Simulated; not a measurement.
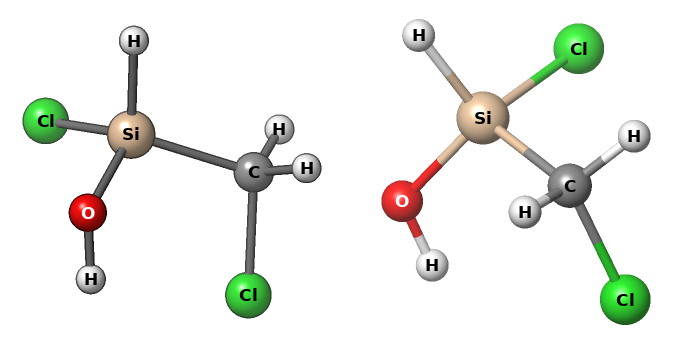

The same structure drawn twice, from different directions.

Computed geometry: PBE0-D4/def2-TZVP optimisation. No frequency run is at hand to confirm it as a minimum.

> Give the formula.

CH4Cl2OSi, 9 atoms: 1 carbon, 4 hydrogen, 2 chlorine, 1 oxygen and 1 silicon.

> Give a SMILES string for it.

O[Si@H](Cl)CCl

> Give the symmetry (Schoenflies symbol).

C1.

> Count the bonded pairs by element.

2 C–H, 1 O–Si, 1 Cl–Si, 1 C–Si, 1 C–Cl, 1 O–H, 1 Si–H.

> How many atoms are distinct by symmetry?

9: 1 O, 1 Si, 1 Cl, 1 C, 1 Cl, 1 H, 1 H, 1 H, 1 H.

The parts below concern this one geometry. Atoms keep their numbers from picture to picture.

Dipole moment

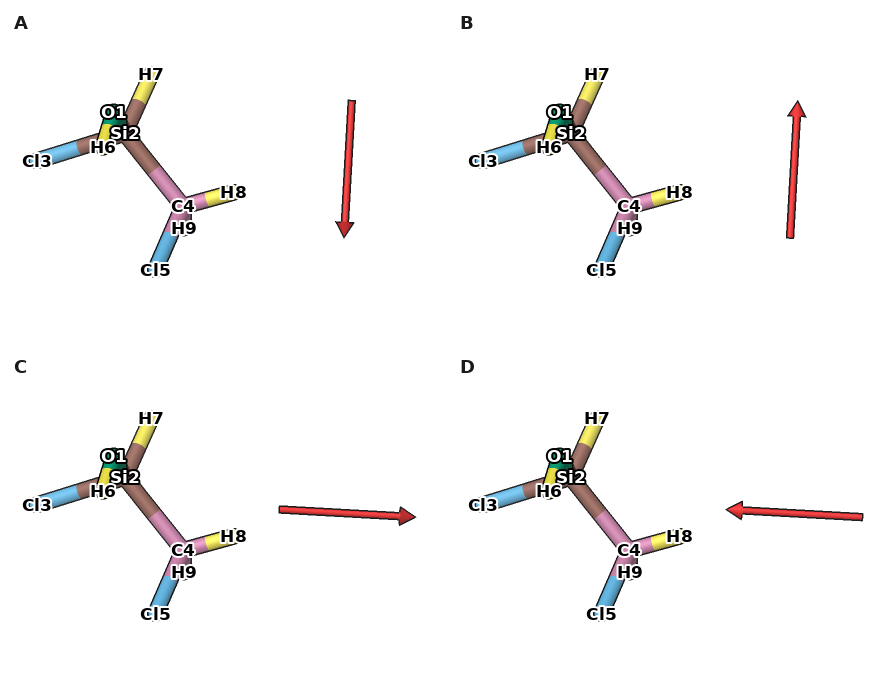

The same molecule four times, each with an arrow. No frequency run is at hand to confirm it as a minimum. Level of theory: RKS B3LYP-D4/def2-TZVPP.

> Which arrow points along the dipole moment, from the negative to the positive end?

C. The dipole moment is 1.58 D; it points from the side of Cl3 to the side of H8 (the outermost atoms at the two ends).

Charges

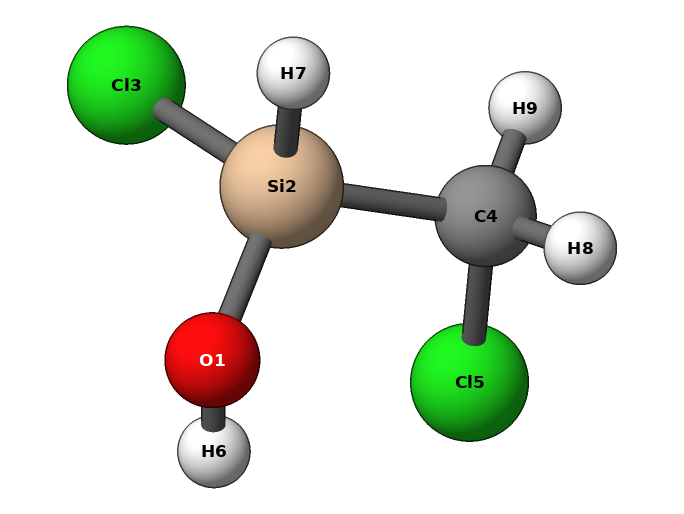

The questions are on Mulliken charges. No frequency run is at hand to confirm it as a minimum. Level of theory: RKS r2SCAN-D4/def2-TZVPP.

> Which atom carries the highest charge (most positive or least negative)?

Si2 (0.63 e).

> And the lowest?

O1 (−0.40 e).

List the Mulliken charges.

```json
{"atom": "O1", "value (e)": "−0.40"}
{"atom": "Si2", "value (e)": "0.63"}
{"atom": "Cl3", "value (e)": "−0.25"}
{"atom": "C4", "value (e)": "−0.14"}
{"atom": "Cl5", "value (e)": "−0.17"}
{"atom": "H6", "value (e)": "0.21"}
{"atom": "H7", "value (e)": "−0.08"}
{"atom": "H8", "value (e)": "0.10"}
{"atom": "H9", "value (e)": "0.10"}
```

Levels of theory compared

No frequency run is at hand to confirm it as a minimum. Program: an electronic-structure code.

At this fixed geometry, give HOMO–LUMO gap (eV) at these levels: B3LYP-D4/def2-TZVPP; PBE-D4/def2-TZVPP; PBE0-D4/def2-TZVPP; r2SCAN-D4/def2-TZVPP; ωB97M-V/def2-TZVPP; ωB97X-V/def2-TZVPP.

```
               level  HOMO–LUMO gap (eV)
 B3LYP-D4/def2-TZVPP                7.74
   PBE-D4/def2-TZVPP                5.84
  PBE0-D4/def2-TZVPP                8.22
r2SCAN-D4/def2-TZVPP                6.45
  ωB97M-V/def2-TZVPP               12.39
  ωB97X-V/def2-TZVPP               12.80
```

Mulliken values depend strongly on the basis set and can even reverse the polarity of a bond.

Wall time of the runs with 9 atoms in the input: PBE-D4/def2-TZVPP single point, 3.9 s; PBE0-D4/def2-TZVPP single point, 6 s; B3LYP-D4/def2-TZVPP single point, 9 s; r2SCAN-D4/def2-TZVPP single point, 9 s; wB97X-V/def2-TZVPP single point, 14 s; wB97M-V/def2-TZVPP single point, 19 s; PBE0-D4/def2-TZVP relaxation, 55 s. They ran on 4 threads of Arm Neoverse N1. Launch command: `dft run in.yaml --threads 4 --pin off --events-out ev --progress --plain --max-ram 10444MiB`. This isn't a like-for-like benchmark. The hosts were shared, and the program was a development build.
